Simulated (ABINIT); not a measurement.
# GeCl2 (P-3m1): third-order response, part 3 of 3

Which lines does GeCl2 (P-3m1) show in Raman and infrared spectra?

ABINIT 10.8.3; DFT LDA, scalar-relativistic, plane waves, HGH norm-conserving pseudopotentials.

So far. Step 6 (Self-consistent run for the response): The cell stands at -1.9 GPa: the relaxation ran with a smoothed and higher cutoff and on another k mesh. Step 8 (Zone-centre response): The acoustic modes at Γ come out as far as 5.1 cm⁻¹ from zero, where they should vanish, a small numerical error; the Born charges miss their sum rule by 0.025 e, which is fair. The relaxed cell has a = 3.791, c = 5.680 Å (conventional setting).

The structure was built from a prototype and need not be the compound's stable phase.

**9. Modes with the sum rule**

anaddb reads the merged derivatives, imposes the acoustic sum rule and charge neutrality, and adds the LO-TO term along chosen directions.

Contents of anaddb.abi:

```
ddb_filepath "gamma_DDB"
output_file "anaddb.abo"
outdata_prefix "anaddb"
asr 1
chneut 1
enunit 2
eivec 1
nph1l 1
qph1l 0.0 0.0 0.0 1.0
dieflag 2
nph2l 3
qph2l 
    1.0 0.0 0.0 0.0
    0.0 0.0 1.0 0.0
    1.0 1.0 1.0 0.0
nlflag 1
ramansr 1
alphon 1
prtmbm 1
```

Contents of mrgddb.in:

```
gamma_DDB
merged
3
dfpt_gammao_DS2_DDB
dfpt_gammao_DS3_DDB
gso_DDB
```

Started as:

```
> mrgddb < mrgddb.in > mrgddb.log
> OMP_NUM_THREADS=1 anaddb anaddb.abi > anaddb.log
```

anaddb.abo, the main output file:

```text
[banners, grids, parts of the stress and lines that vanish by symmetry left out]
-outvars_anaddb: echo values of input variables ----------------------

 Flags :
[...]
Dielectric Tensor and Effective Charges
[...]
Effective charge tensors after
[...]
1          1       -0.000000001        0.000000000       -0.000000000
[...]
1          2       -0.000000000        0.000000000       -0.000000000
[...]
1          3       -0.000000000        0.000000000        0.000000000
[...]
2          1        0.000000001        0.016350086        0.010605739
[...]
2          2        0.016350086       -0.000000000       -0.000000000
[...]
2          3        0.017255305       -0.000000000        0.000000000
[...]
3          1        0.000000000       -0.016350087       -0.010605739
[...]
3          2       -0.016350086       -0.000000000        0.000000000
[...]
3          3       -0.017255305        0.000000000       -0.000000000
[...]
Phonon wavevector (reduced coordinates) :  0.00000  0.00000  0.00000
 Phonon energies in Hartree :
[...]
Phonon energies in meV     :
-  0.000000E+00  0.000000E+00  0.000000E+00  7.685688E+00  7.685688E+00
-  2.101500E+01  2.101500E+01  2.609747E+01  2.955634E+01
 Phonon frequencies in cm-1    :
-  0.000000E+00  0.000000E+00  0.000000E+00  6.198926E+01  6.198926E+01
-  1.694974E+02  1.694974E+02  2.104903E+02  2.383880E+02
 Phonon frequencies in Thz     :
-  0.000000E+00  0.000000E+00  0.000000E+00  1.858391E+00  1.858391E+00
-  5.081404E+00  5.081404E+00  6.310340E+00  7.146692E+00
 Phonon energies in Kelvin  :
-  0.000000E+00  0.000000E+00  0.000000E+00  8.918871E+01  8.918871E+01
-  2.438690E+02  2.438690E+02  3.028486E+02  3.429871E+02
[...]
-  1  0.00000000E+00  0.00000000E+00 -1.95510774E-03
-     0.00000000E+00  0.00000000E+00  0.00000000E+00
-  2  0.00000000E+00  0.00000000E+00 -1.95510775E-03
-     0.00000000E+00  0.00000000E+00  0.00000000E+00
-  3  0.00000000E+00  0.00000000E+00 -1.95510775E-03
-     0.00000000E+00  0.00000000E+00  0.00000000E+00
[...]
-  1  0.00000000E+00  1.95510338E-03  0.00000000E+00
-     0.00000000E+00  0.00000000E+00  0.00000000E+00
-  2  0.00000000E+00  1.95511221E-03  0.00000000E+00
-     0.00000000E+00  0.00000000E+00  0.00000000E+00
-  3  0.00000000E+00  1.95511221E-03  0.00000000E+00
-     0.00000000E+00  0.00000000E+00  0.00000000E+00
[...]
-  1  1.95510338E-03  0.00000000E+00  0.00000000E+00
-     0.00000000E+00  0.00000000E+00  0.00000000E+00
-  2  1.95511221E-03  0.00000000E+00  0.00000000E+00
-     0.00000000E+00  0.00000000E+00  0.00000000E+00
-  3  1.95511221E-03  0.00000000E+00  0.00000000E+00
-     0.00000000E+00  0.00000000E+00  0.00000000E+00
[...]
-  1  8.25434671E-04 -1.74682134E-03  0.00000000E+00
-     0.00000000E+00  0.00000000E+00  0.00000000E+00
[...]
-     0.00000000E+00  0.00000000E+00  0.00000000E+00
[...]
-     0.00000000E+00  0.00000000E+00  0.00000000E+00
[...]
-     0.00000000E+00  0.00000000E+00  0.00000000E+00
[...]
-     0.00000000E+00  0.00000000E+00  0.00000000E+00
[...]
Phonon at Gamma, with non-analyticity in the
[...]
Phonon energies in Hartree :
[...]
Phonon energies in meV     :
-  0.000000E+00  0.000000E+00  0.000000E+00  7.685688E+00  2.101500E+01
[...]
Phonon frequencies in cm-1    :
-  0.000000E+00  0.000000E+00  0.000000E+00  6.198926E+01  1.694974E+02
[...]
Phonon frequencies in Thz     :
-  0.000000E+00  0.000000E+00  0.000000E+00  1.858391E+00  5.081404E+00
[...]
Phonon energies in Kelvin  :
-  0.000000E+00  0.000000E+00  0.000000E+00  8.918871E+01  2.438690E+02
[...]
Phonon at Gamma, with non-analyticity in the
[...]
Phonon energies in Hartree :
[...]
Phonon energies in meV     :
-  0.000000E+00  0.000000E+00  0.000000E+00  7.685688E+00  7.685688E+00
[...]
Phonon frequencies in cm-1    :
-  0.000000E+00  0.000000E+00  0.000000E+00  6.198926E+01  6.198926E+01
[...]
Phonon frequencies in Thz     :
-  0.000000E+00  0.000000E+00  0.000000E+00  1.858391E+00  1.858391E+00
[...]
Phonon energies in Kelvin  :
-  0.000000E+00  0.000000E+00  0.000000E+00  8.918871E+01  8.918871E+01
[...]
-  2  2.45622712E-03  1.30527176E-03  0.00000000E+00
[...]
-  3 -2.45622712E-03 -1.30527176E-03  0.00000000E+00
[...]
-        -0.001754251       0.000932232       0.000604707
-         0.000932232       0.001754251      -0.001137922
-         0.000604707      -0.001137922      -0.000000000
[...]
-         0.000932232       0.001754251       0.001137922
-         0.001754251      -0.000932232       0.000604707
-         0.001137922       0.000604707       0.000000000
[...]
Phonon at Gamma, with non-analyticity in the
[...]
Phonon energies in Hartree :
[...]
Phonon energies in meV     :
-  0.000000E+00  0.000000E+00  0.000000E+00  7.685688E+00  2.101500E+01
-  2.101500E+01  2.515369E+01  2.609747E+01  3.234076E+01
 Phonon frequencies in cm-1    :
-  0.000000E+00  0.000000E+00  0.000000E+00  6.198926E+01  1.694974E+02
-  1.694974E+02  2.028782E+02  2.104903E+02  2.608458E+02
 Phonon frequencies in Thz     :
-  0.000000E+00  0.000000E+00  0.000000E+00  1.858391E+00  5.081404E+00
-  5.081404E+00  6.082135E+00  6.310340E+00  7.819960E+00
 Phonon energies in Kelvin  :
-  0.000000E+00  0.000000E+00  0.000000E+00  8.918871E+01  2.438690E+02
-  2.438690E+02  2.918965E+02  3.028486E+02  3.752989E+02
[...]
-  2  2.45622592E-03  1.30527402E-03  0.00000000E+00
[...]
-  3 -2.45622592E-03 -1.30527402E-03  0.00000000E+00
[...]
-         0.001754250      -0.000932234       0.000604708
-         0.001137922       0.000604708       0.000000000
[...]
Spherical averages : G0=     0.000000000    G1=     0.000000000    G2=     0.000000000

-
```

Elapsed: 0.7 s, on 1 thread of Arm Neoverse V2, shared host.

Read from the output:

```
highest optical zone-centre mode (no LO-TO term) : 238.4 cm⁻¹
lowest optical zone-centre mode                  : 61.99 cm⁻¹
highest mode moved by the LO-TO term             : 264.4 cm⁻¹
```

No LO-TO term; unit eigenvectors of the mass-weighted matrix, from anaddb's displacements. The modes at Γ (shares of kinetic energy by element, %):

| mode | frequency (cm⁻¹) | Ge % | Cl % |
| --- | --- | --- | --- |
| 1 | 0.0 | 51 | 49 |
| 2 | 0.0 | 51 | 49 |
| 3 | 0.0 | 51 | 49 |
| 4 | 62.0 | 49 | 51 |
| 5 | 62.0 | 49 | 51 |
| 6 | 169.5 | 0 | 100 |
| 7 | 169.5 | 0 | 100 |
| 8 | 210.5 | 0 | 100 |
| 9 | 238.4 | 49 | 51 |

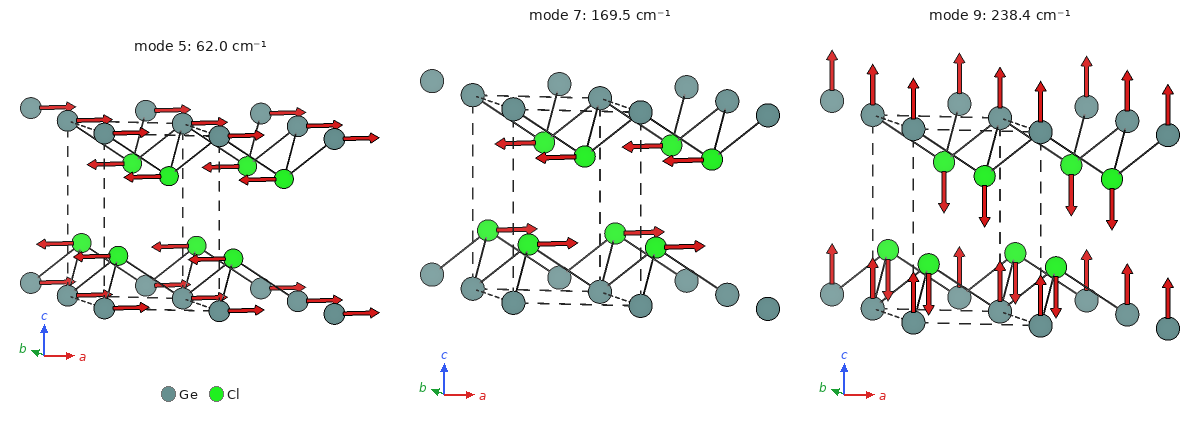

Displacement patterns of modes 5, 7 and 9 at Γ; arrows are exaggerated. Bonds to atoms that aren't drawn are left out. 2×2×1 cells are drawn. Some periodic images of atoms are drawn too.

From anaddb's Raman susceptibilities, degenerate modes summed; transverse modes, the longitudinal lines of polar modes are not listed. Raman lines, with heights relative to the strongest:

| position (cm⁻¹) | lines merged | Raman activity (Å⁴/amu), powder, relative |
| --- | --- | --- |
| 62 | 2 | 0.0 |
| 170 | 2 | 11 |
| 210 | 1 | 100 |
| 238 | 1 | 0.0 |

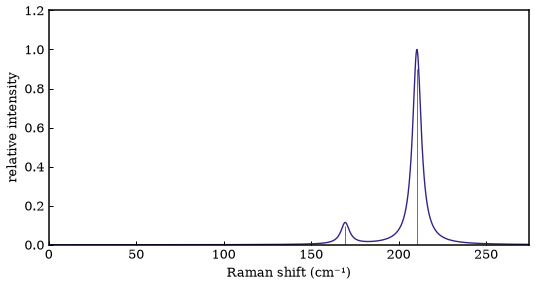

The Raman spectrum, broadened with Lorentzians of width 6 cm⁻¹; bars mark the lines.

The rule moves no optical mode by more than 0.2 cm⁻¹.

**10. Results**

```yaml
space_group_after_relaxation: P-3m1
volume_per_atom: 23.6 Å³
highest_optical_zone_centre_mode_no_lo_to_term: 238.4 cm⁻¹
lowest_optical_zone_centre_mode: 62.0 cm⁻¹
highest_mode_moved_by_the_lo_to_term: 264.4 cm⁻¹
mean_high_frequency_dielectric_constant: 5.36
largest_born_charge_in_size_third_of_the_trace: 3.43 e
imaginary_optical_modes_at_the_zone_centre_no_q_mesh_in_this_session: none
```

The largest Raman activity of GeCl2 (P-3m1) lies at 210 cm⁻¹. At the LDA level the optical modes of GeCl2 (P-3m1) at the zone centre (no LO-TO term) run from 62 to 238 cm⁻¹. The base run prints -1.9 GPa, mostly the error of a finite basis; the relaxation, with a smoothed and higher cutoff, had brought the cell to rest. An error of this size shows a cutoff that is short for these files. Along the directions run, the highest mode that the macroscopic field moves lies at 264 cm⁻¹. The Raman intensities rest on static tensors of the transverse modes; green light lies near or above this gap, where resonance changes them. These are harmonic frequencies at zero temperature: anharmonic shifts and linewidths and thermal expansion are left out. The HGH files keep few electrons and have no core correction, which is cheap but rough for Ge. The structure is a hypothetical one, built on a prototype.

[Host names and launcher messages were left out of these logs when they were recorded.]

[Logs are printed without paths, hosts, clocks, repeated set-up lines and the standing remarks that a program may print on its own settings, such as how far it seeks lower states.]

[Hosts, paths, dates, database ids (printed as entryN), source tags and the programs' standing remarks are cut or masked in the printed files.]
